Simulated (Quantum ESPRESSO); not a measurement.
# Sc3SnB (Pm-3m): the Sn K absorption edge, part 2 of 4

What does one-electron theory with a core hole give for the Sn K edge of Sc3SnB (Pm-3m)?

Quantum ESPRESSO 7.5; X-ray absorption near-edge structure, plane-wave PAW LDA, one-electron final states by a Lanczos continued fraction.

So far. Step 2 (The field without a hole): The mesh shows no gap, so the system is treated as a metal and the core electron is put at the Fermi level (neutral cell). Step 3 (Spectrum without a core hole, Sn atom 1): Main maxima below 30 eV (height): 10.8 eV (1.18) and 26.0 eV (1.29). A K edge sees empty p states on the absorber.

**5. The atom with a core hole**

Level of this step: all-electron atom with a core hole and its PAW potential, LDA, scalar-relativistic (Quantum ESPRESSO).

The final state has one core electron fewer, so a PAW data set is made for an atom with that hole.

Sn.lda-dn-kjpaw-1sch.ld1.in reads:

```
&input
   title='Sn', zed=50., rel=1, iswitch=3, dft='PZ',
   config='1s1 2s2 2p6 3s2 3p6 3d10 4s2 4p6 5s2 5p3 4d10'
/
&inputp
   file_pseudopw='Sn.lda-dn-kjpaw-1sch.UPF', author='',
   lpaw=.true.,
   pseudotype=3,
   lloc=-1,
   rcloc=1.9,
   which_augfun='PSQ',
   rmatch_augfun_nc=.true.,
   nlcc=.true.,
   new_core_ps=.true.,
   rcore=1.2,
   tm=.true.,
   zval=15,
   lgipaw_reconstruction=.true., use_paw_as_gipaw=.true.
/
6
5S  1  0  2.00  0.00  1.80  2.00  0.0
5S  1  0  0.00  3.00  1.80  2.00  0.0
5P  2  1  3.00  0.00  2.00  2.30  0.0
5P  2  1  0.00  6.00  2.00  2.30  0.0
4D  3  2  10.00  0.00  1.30  1.60  0.0
4D  3  2  0.00  4.50  1.30  1.60  0.0
```

Started as:

```console
$ ld1.x < Sn.lda-dn-kjpaw-1sch.ld1.in > Sn.lda-dn-kjpaw-1sch.ld1.out
```

What it wrote:

```text
     [... banner and references ...]
PAW data will be used for GIPAW calculation
     --------------------------- All-electron run ----------------------------

     Sn
     scalar relativistic calculation

     atomic number is 50.00
     dft =PZ   lsd =0 sic =0 latt =0  beta=0.20 tr2=1.0E-14
     Exchange-correlation= PZ
                           (   1   1   0   0   0   0   0)
     mesh =1243 r(mesh) = 100.78374 a.u. xmin = -7.00 dx = 0.01250
     1 Ry =  13.60569312 eV, c = 137.03599908

     n l     nl                  e(Ry)          e(Ha)          e(eV)
     1 0     1S 1( 1.00)     -2178.3538     -1089.1769    -29638.0132
     2 0     2S 1( 2.00)      -334.3177      -167.1588     -4548.6235
     2 1     2P 1( 6.00)      -303.5703      -151.7852     -4130.2848
[...]
3 2     3D 1(10.00)       -38.0308       -19.0154      -517.4355
[...]
4 2     4D 1(10.00)        -2.4850        -1.2425       -33.8096

     final scf error:  5.2E-15 reached in  44 iterations

     Etot =  -10190.892875 Ry,   -5095.446438 Ha, -138654.161107 eV

     Ekin =   10562.472968 Ry,    5281.236484 Ha,  143709.765817 eV
     Encl =  -25145.689150 Ry,  -12572.844575 Ha, -342124.529940 eV
     Eh   =    4680.620857 Ry,    2340.310429 Ha,   63683.091009 eV
     Exc  =    -288.297550 Ry,    -144.148775 Ha,   -3922.487994 eV

     normalization and overlap integrals

     s(1S/1S) =  1.000000  <r> =   0.0289  <r2> =    0.0011  r(max) =   0.0188
     s(1S/2S) = -0.013463
     s(1S/3S) = -0.005650
     s(1S/4S) = -0.002550
[...]
s(2S/2S) =  1.000000  <r> =   0.1238  <r2> =    0.0181  r(max) =   0.1054
[...]
s(2P/2P) =  1.000000  <r> =   0.1074  <r2> =    0.0141  r(max) =   0.0832
[...]
Encl =  -25145.689150 Ry,  -12572.844575 Ha, -342124.529940 eV
     Eh   =    4680.620857 Ry,    2340.310429 Ha,   63683.091009 eV
     Exc  =    -288.297550 Ry,    -144.148775 Ha,   -3922.487994 eV

     normalization and overlap integrals

[...]
s(3S/5S) = -0.000336
[...]
s(3P/5P) = -0.000227
     s(3D/3D) =  1.000000  <r> =   0.3054  <r2> =    0.1106  r(max) =   0.2436
     s(3D/4D) = -0.000575
     s(4S/4S) =  1.000000  <r> =   0.7959  <r2> =    0.7170  r(max) =   0.7229
     s(4S/5S) = -0.000211
     s(4P/4P) =  1.000000  <r> =   0.8533  <r2> =    0.8320  r(max) =   0.7599
     s(4P/5P) = -0.000141
     s(5S/5S) =  1.000000  <r> =   2.2326  <r2> =    5.6810  r(max) =   1.8926
     s(5P/5P) =  1.000000  <r> =   2.9023  <r2> =    9.8115  r(max) =   2.3408
     s(4D/4D) =  1.000000  <r> =   1.0300  <r2> =    1.2551  r(max) =   0.8504

     ------------------------ End of All-electron run ------------------------

     ---------------------- Testing the pseudopotential ----------------------

     Sn
     scalar relativistic calculation

     atomic number is 50.00   valence charge is 15.00
     dft = SLA  PZ   NOGX NOGC   lsd =0 sic =0 latt =0  beta=0.20 tr2=1.0E-14
     mesh =1243 r(mesh) = 100.78374 xmin = -7.00 dx = 0.01250

     n l     nl             e AE (Ry)        e PS (Ry)    De AE-PS (Ry)
     1 0     5S   1( 2.00)       -0.94713       -0.94713        0.00000
     2 1     5P   1( 3.00)       -0.36885       -0.36886        0.00000
     3 2     4D   1(10.00)       -2.48496       -2.48496        0.00000

     eps = 5.3E-15  iter =  3

     Etot =  -10190.892875 Ry,   -5095.446438 Ha, -138654.161107 eV
     Etotps =  -423.811402 Ry,    -211.905701 Ha,   -5766.247881 eV

     Ekin =     296.539723 Ry,     148.269862 Ha,    4034.628475 eV
     Encl =    -572.611841 Ry,    -286.305921 Ha,   -7790.780992 eV
     Ehrt =     140.558260 Ry,      70.279130 Ha,    1912.392556 eV
     Ecxc =    -288.297545 Ry,    -144.148772 Ha,   -3922.487920 eV
     (Ecc =     -23.285519 Ry,     -11.642759 Ha,    -316.815619 eV)

     ---------------------- End of pseudopotential test ----------------------
```

Elapsed: 1.1 s, on 1 MPI rank of Intel Xeon Platinum 8259CL at 2.50GHz (Skylake/Cascade Lake), shared host; peak memory 0.13 GiB.

Removing the core electron and adding it to the valence shell costs the free atom 29290.9 eV.

**6. Supercell with XCH, Sn atom 1**

The holes are 6.5 Å apart. The excited electron is kept in the cell, where it fills the lowest empty states and screens the hole.

scf.in reads:

```
&control
   calculation='scf', prefix='x', pseudo_dir='../pp', outdir='tmp', tprnfor=.true.
/
&system
   ibrav=0, nat=10, ntyp=4, nbnd=63
   ecutwfc=50, ecutrho=450
   occupations='smearing', smearing='mv', degauss=0.015
/
&electrons
   conv_thr=1.0e-07, electron_maxstep=120
   mixing_beta=0.5
/
ATOMIC_SPECIES
Sn0 1.0 Sn.lda-dn-kjpaw-1sch.UPF
Sn 1.0 Sn.lda-dn-kjpaw.UPF
Sc 1.0 Sc.lda-spn-kjpaw.UPF
B 1.0 B.lda-n-kjpaw.UPF
CELL_PARAMETERS angstrom
  4.57100000 0.00000000 4.57100000
  0.00000000 4.57100000 4.57100000
  -4.57100000 0.00000000 4.57100000
ATOMIC_POSITIONS crystal
Sn0  0.00000000 0.00000000 0.00000000
Sn   0.50000000 0.00000000 0.50000000
Sc   0.00000000 0.50000000 0.50000000
Sc   0.50000000 0.50000000 0.00000000
Sc   0.50000000 0.00000000 0.00000000
Sc   0.00000000 0.00000000 0.50000000
Sc   0.00000000 0.50000000 0.00000000
Sc   0.50000000 0.50000000 0.50000000
B    0.25000000 0.50000000 0.75000000
B    0.75000000 0.50000000 0.25000000
K_POINTS automatic
6 6 6 0 0 0
```

Started as:

```console
$ OMP_NUM_THREADS=1 mpirun --oversubscribe --bind-to none -np 4 pw.x -nk 4 -in scf.in > scf.out
```

What it wrote:

```text
     [... banner and references ...]
[banner, memory and clock lines left out]
using ibrav=0 with symmetry is DISCOURAGED, use correct ibrav instead

     G-vector sticks info

     bravais-lattice index     =            0
     lattice parameter (alat)  =      12.2159  a.u.
     unit-cell volume          =    1289.0218 (a.u.)^3
     number of atoms/cell      =           10
     number of atomic types    =            4
     number of electrons       =       101.00
     number of Kohn-Sham states=           63
     kinetic-energy cutoff     =      50.0000  Ry
     charge density cutoff     =     450.0000  Ry
     scf convergence threshold =      1.0E-07
     mixing beta               =       0.5000
     number of iterations used =            8  plain     mixing
     Exchange-correlation= SLA  PZ   NOGX NOGC
                           (   1   1   0   0   0   0   0)

     celldm(1)=  12.215889  celldm(2)=   0.000000  celldm(3)=   0.000000
     celldm(4)=   0.000000  celldm(5)=   0.000000  celldm(6)=   0.000000

     crystal axes: (cart. coord. in units of alat)
               a(1) = (   0.707107   0.000000   0.707107 )
               a(2) = (   0.000000   0.707107   0.707107 )
               a(3) = (  -0.707107   0.000000   0.707107 )

     reciprocal axes: (cart. coord. in units 2 pi/alat)
               b(1) = (  0.707107 -0.707107  0.707107 )
               b(2) = (  0.000000  1.414214 -0.000000 )
               b(3) = ( -0.707107 -0.707107  0.707107 )

     PseudoPot. #1 for Sn:     Pseudo is Projector augmented-wave + core cor, Zval = 15.0

     PseudoPot. #2 for Sn:     Pseudo is Projector augmented-wave + core cor, Zval = 14.0

[...]
End of self-consistent calculation

          k = 0.0000 0.0000 0.0000 (  7727 PWs)   bands (ev):

   -37.6657 -37.6149 -37.6149 -37.6149 -37.5899 -37.5899 -17.9557 -17.9557
   -17.9557 -17.9498 -17.9498 -16.7901 -16.7901 -16.7901 -16.7382 -16.7379
   -16.7379 -16.7379 -16.6148 -16.6148 -16.6148 -16.5027 -16.5027 -16.5027
   -16.3329 -16.3329 -16.3329 -16.2519 -16.2519  -9.6575  -9.6575  -9.6575
    -9.6475  -9.6475   1.1534   3.2731   4.6346   6.5513   7.9427   7.9427
     7.9427   8.2770   8.2770   8.2770   9.7827   9.7827   9.7827  10.1277
    10.1277  10.7583  10.7583  10.7583  12.2508  12.2508  12.2508  12.4738
    12.4739  12.4739  12.9853  12.9853  12.9853  13.0447  13.3360

     [... bands of 15 further k-points ...]

     the Fermi energy is    11.0767 ev

!    total energy              =   -1798.56326898 Ry
     total all-electron energy =    -31784.328910 Ry
     estimated scf accuracy    <       0.00000003 Ry
     smearing contrib. (-TS)   =       0.00018746 Ry
     internal energy E=F+TS    =   -1798.56345644 Ry

     The total energy is F=E-TS. E is the sum of the following terms:
     one-electron contribution =    -297.81247065 Ry
     hartree contribution      =     196.86871842 Ry
     xc contribution           =    -206.97398850 Ry
     ewald contribution        =    -630.15040754 Ry
     one-center paw contrib.   =    -860.49530818 Ry

     convergence has been achieved in  24 iterations

     Forces acting on atoms (cartesian axes, Ry/au):

     atom    1 type  1   force =     0.00000000    0.00000000    0.00000000
     atom    2 type  2   force =    -0.00000000   -0.00000000   -0.00000000
     atom    3 type  3   force =     0.00000000    0.00000000   -0.00000000
[...]
atom    9 type  4   force =    -0.00000000   -0.00000000    0.00000000
     atom   10 type  4   force =    -0.00000000   -0.00000000   -0.00000000

     Total force =     0.000000     Total SCF correction =     0.000000

     XML data file, charge density, pseudopotentials, collected wavefunctions
```

The job ended after 3 min (4 MPI ranks; peak memory 0.4 GiB; 12 min of CPU time).

Energy with the hole: -432447.825 eV, cores included.

**7. Spectrum with XCH, Sn atom 1**

The Lanczos recursion gives the spectrum without computing empty bands; each polarisation needs a run of its own on the full k mesh. xe0 is set between filled and empty states, and states below it are cut, here at the Fermi level, which holds the excited electron. The file of filecore holds the core orbital, taken from the hole-free data set.

xspectra.in reads:

```
&input_xspectra
   calculation='xanes_dipole', edge='K'
   prefix='x', outdir='tmp', xiabs=1, xe0=11.0767
   xonly_plot=.false., x_save_file='xanes.sav'
   xniter=3000, xcheck_conv=20, xerror=0.005
   xcoordcrys=.false., xepsilon(1)=1, xepsilon(2)=0, xepsilon(3)=0
/
&plot
   xnepoint=501, xemin=-10, xemax=70, terminator=.true., cut_occ_states=.true.
   xgamma=0.4
/
&pseudos
   filecore='../Sn.wfc'
/
&cut_occ
   cut_desmooth=0.1, cut_stepl=0.05, cut_stepu=0.05, cut_ierror=1e-5
/
5 5 5 0 0 0
```

Started as:

```console
$ OMP_NUM_THREADS=1 mpirun --oversubscribe --bind-to none -np 4 xspectra.x -nk 4 -in xspectra.in > xspectra.out
```

What it wrote:

```text
     [... banner and references ...]
Reading input_file

     calculation: xanes_dipole

     xepsilon  [cartesian coordinates]:   1.000000   0.000000   0.000000

     xonly_plot: FALSE
        => complete calculation: Lanczos + spectrum plot

     filecore (core-wavefunction file): ../Sn.wfc

     main plot parameters:
        cut_occ_states: TRUE
        gamma_mode:  constant
        -> using xgamma [eV]:  0.40
        xemin [eV]: -10.00
        xemax [eV]:  70.00
        xnepoint:  501
        xe0 [eV]:  11.076700 (energy zero read in input file)

     WARNING: variable ef_r is obsolete

                      Reading SCF save directory: x.save

     tmp/x.save/

     Exchange-correlation= PZ
                           (   1   1   0   0   0   0   0)

     G-vector sticks info

                           Getting the Fermi energy

     From SCF save directory:
        ehomo [eV]:   11.4114 (highest occupied level)
        elumo [eV]:   11.4581 (lowest occupied level)
        ef    [eV]:   11.4114

     -> ef (in eV) will be written in x_save_file

                           Energy zero of the spectrum

     -> ef will NOT be used as energy zero of the spectrum
       (because xe0 read in input file)

     G-vector sticks info

     bravais-lattice index     =            0
     lattice parameter (alat)  =      12.2159  a.u.
     unit-cell volume          =    1289.0218 (a.u.)^3
     number of atoms/cell      =           10
     number of atomic types    =            4
     number of electrons       =       101.00
     number of Kohn-Sham states=           63
     kinetic-energy cutoff     =      50.0000  Ry
     charge density cutoff     =     450.0000  Ry
     Exchange-correlation= PZ
                           (   1   1   0   0   0   0   0)

     celldm(1)=  12.215889  celldm(2)=   0.000000  celldm(3)=   0.000000
     celldm(4)=   0.000000  celldm(5)=   0.000000  celldm(6)=   0.000000

     crystal axes: (cart. coord. in units of alat)
               a(1) = (   0.707107   0.000000   0.707107 )
               a(2) = (   0.000000   0.707107   0.707107 )
               a(3) = (  -0.707107   0.000000   0.707107 )

     reciprocal axes: (cart. coord. in units 2 pi/alat)
               b(1) = (  0.707107 -0.707107  0.707107 )
               b(2) = (  0.000000  1.414214 -0.000000 )
               b(3) = ( -0.707107 -0.707107  0.707107 )

     PseudoPot. #1 for Sn:     Pseudo is Projector augmented-wave + core cor, Zval = 15.0

     PseudoPot. #2 for Sn:     Pseudo is Projector augmented-wave + core cor, Zval = 14.0

     PseudoPot. #3 for Sc:     Pseudo is Projector augmented-wave + core cor, Zval = 11.0

     ../pp/B.lda-n-kjpaw.UPF
     Pseudo is Projector augmented-wave + core cor, Zval =  3.0
     Shape of augmentation charge: PSQ
     Using radial grid of 1059 points,  4 beta functions with:
                l(1) =   0
                l(2) =   0
                l(3) =   1
                l(4) =   1
     Q(r) pseudized with 0 coefficients

     atomic species   valence    mass     pseudopotential
     Sn0              15.00     1.00000     Sn( 1.00)
     Sn               14.00     1.00000     Sn( 1.00)
     Sc               11.00     1.00000     Sc( 1.00)
     B                 3.00     1.00000     B ( 1.00)

     48 Sym. Ops., with inversion, found

   Cartesian axes

     site n.     atom                  positions (alat units)
         1        Sn0    tau(   1) = (   0.0000000   0.0000000   0.0000000  )
         2        Sn     tau(   2) = (   0.0000000   0.0000000   0.7071068  )
         3        Sc     tau(   3) = (  -0.3535534   0.3535534   0.7071068  )
         4        Sc     tau(   4) = (   0.3535534   0.3535534   0.7071068  )
         5        Sc     tau(   5) = (   0.3535534   0.0000000   0.3535534  )
         6        Sc     tau(   6) = (  -0.3535534   0.0000000   0.3535534  )
         7        Sc     tau(   7) = (   0.0000000   0.3535534   0.3535534  )
         8        Sc     tau(   8) = (   0.0000000   0.3535534   1.0606602  )
         9        B      tau(   9) = (  -0.3535534   0.3535534   1.0606602  )
        10        B      tau(  10) = (   0.3535534   0.3535534   1.0606602  )

     number of k points=   125  Marzari-Vanderbilt smearing, width (Ry)=  0.0150

     Number of k-points >= 100: set verbosity='high' to print them.

     Dense  grid:   207823 G-vectors     FFT dimensions: (  90,  90,  90)

     Smooth grid:    61527 G-vectors     FFT dimensions: (  60,  60,  60)

     The potential is recalculated from file :
     tmp/x.save/charge-density

     Starting wfcs are   86 atomic wfcs
     Checking if some PAW data can be deallocated...

               Reading core wavefunction file for the absorbing atom

     ../Sn.wfc successfully read

                              Attributing the PAW radii
                     for the absorbing atom [units: Bohr radius]

        PAW proj 1: r_paw(l= 0)= 3.00  (1.5*r_cut)
        PAW proj 2: r_paw(l= 0)= 3.00  (1.5*r_cut)
        PAW proj 3: r_paw(l= 1)= 3.45  (1.5*r_cut)
        PAW proj 4: r_paw(l= 1)= 3.45  (1.5*r_cut)
        PAW proj 5: r_paw(l= 2)= 2.40  (1.5*r_cut)
        PAW proj 6: r_paw(l= 2)= 2.40  (1.5*r_cut)

        NB: The calculation will not necessary use all these r_paw values.
            - For a edge in the electric-dipole approximation,
              only the r_paw(l=1) values are used.
            - For a K edge in the electric-quadrupole approximation,
              only the r_paw(l=2) values are used.

            - For a L2 or L3 edge in the electric-quadrupole approximation,

              all projectors (s, p and d) are used.

                          Starting XANES calculation
                     in the electric dipole approximation

     Method of calculation based on the Lanczos recursion algorithm
        - STEP 1: Construction of a kpoint-dependent Lanczos basis,
          in which the Hamiltonian is tridiagonal (each 'iter'
          corresponds to the calculation of one more Lanczos vector)
        - STEP 2: Calculation of the cross-section as a continued fraction
          averaged over the k-points.

     ... Begin STEP 1 ...

        Radial transition matrix element(s) used in the calculation of the
        initial vector of the Lanczos basis (|tilde{phi}_abs> normalized)
        | For PAW proj. (l=1) #1: radial matrix element =   0.001160904
        | For PAW proj. (l=1) #2: radial matrix element =   0.002120382

NB: the    32 k-point are not all listed below because npool=  4
        |-------------------------------------------------------------
        ! k-point #     1:  ( 0.0000,  0.0000,  0.0000),  0.0160,   1
        |-------------------------------------------------------------
 okvan= T
        |   Norm of the initial Lanczos vector: 0.15720885E-02
        |   Estimated error at iter     20:   1.00656142
        |   Estimated error at iter     40:   0.62936449
        |   Estimated error at iter     60:   0.35249496
        |   Estimated error at iter     80:   0.36895096
        |   Estimated error at iter    100:   0.09030082
[...]
!   => CONVERGED at iter    240 with error=  0.00261604
        |-------------------------------------------------------------
        ! k-point #     2:  (-0.1414, -0.1414,  0.1414),  0.0160,   1
        |-------------------------------------------------------------
 okvan= T
        |   Norm of the initial Lanczos vector: 0.15720891E-02
[...]
!   => CONVERGED at iter    700 with error=  0.00233133
        |-------------------------------------------------------------
     [... 29 further k-points ...]
        ! k-point #    32:  ( 0.0000,  0.0000,  0.2828),  0.0160,   1
        |-------------------------------------------------------------
 okvan= T
        |   Norm of the initial Lanczos vector: 0.15720890E-02
[...]
|   Estimated error at iter    460:   0.00550840
        |   Estimated error at iter    480:   0.00623287
        |   Estimated error at iter    500:   0.00769922
        !   => CONVERGED at iter    520 with error=  0.00365400

     Results of STEP 1 successfully written in x_save_file
     x_save_file name:
     ->  xanes.sav
     x_save_file version:  2

     ... End STEP 1 ...

     ... Begin STEP 2 ...

     The spectrum is calculated using the following parameters:
        xe0 [eV]:   11.0767
        the occupied states are elimintate from the spectrum
        xemin [eV]: -10.00
        xemax [eV]:  70.00
        xnepoint:  501
        constant broadening parameter [eV]:    0.400
        Core level energy [eV]: -0.2920E+05
         (from electron binding energy of neutral atoms in X-ray data booklet)

     Cross-section successfully written in xanes.dat

     ... End STEP 2 ...

                                END JOB XSpectra
```

Elapsed: 4.7 min, on 4 MPI ranks; peak memory 0.29 GiB.

The Sn K spectrum, Sn atom 1, excited-electron core hole (neutral cell) (energy from the energy zero of the input (xe0, at the border of filled and empty states); intensity scaled to a mean of 1 over the first 20 eV; folded afterwards to Lorentzian half width 4.25 eV; the points at xe0, where the cut of filled states can leave a spike, are interpolated):

```csv
E (eV),intensity
-2.0,0.38
-0.5,0.50
1.0,0.66
2.5,0.83
4.0,0.99
5.5,1.08
7.0,1.12
8.5,1.12
10.0,1.11
11.5,1.08
13.0,1.03
14.5,0.99
16.0,0.98
17.5,1.00
19.0,1.06
20.5,1.13
22.0,1.19
23.5,1.22
25.0,1.22
26.5,1.20
28.0,1.17
29.5,1.14
31.0,1.10
```

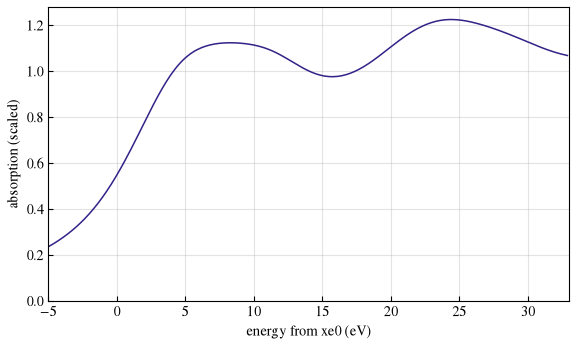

The Sn K edge, Sn atom 1, excited-electron core hole (neutral cell): main maxima at 8.2 and 24.4 eV.

Main maxima below 30 eV (height): 8.2 eV (1.12) and 24.4 eV (1.22). 

(Part 2 of 4 ends here.)

[Banner, clock and machine lines of the logs are left out without a mark of their own.]

[Logs are printed without paths, hosts, clocks, repeated set-up lines and the standing remarks that a program may print on its own settings, such as how far it seeks lower states.]

[Hosts, paths, dates, database ids (printed as entryN), source tags and the programs' standing remarks are cut or masked in the printed files.]

[Lists of maxima count a maximum above −3 eV only where it reaches 4 % of the highest in the window and stands out from its surroundings by 2 % of it (1.5 % where it reaches 55 %); shoulders and weaker maxima are passed over, and of the rest the first, up to two pre-edge ones and the few strongest are named.]
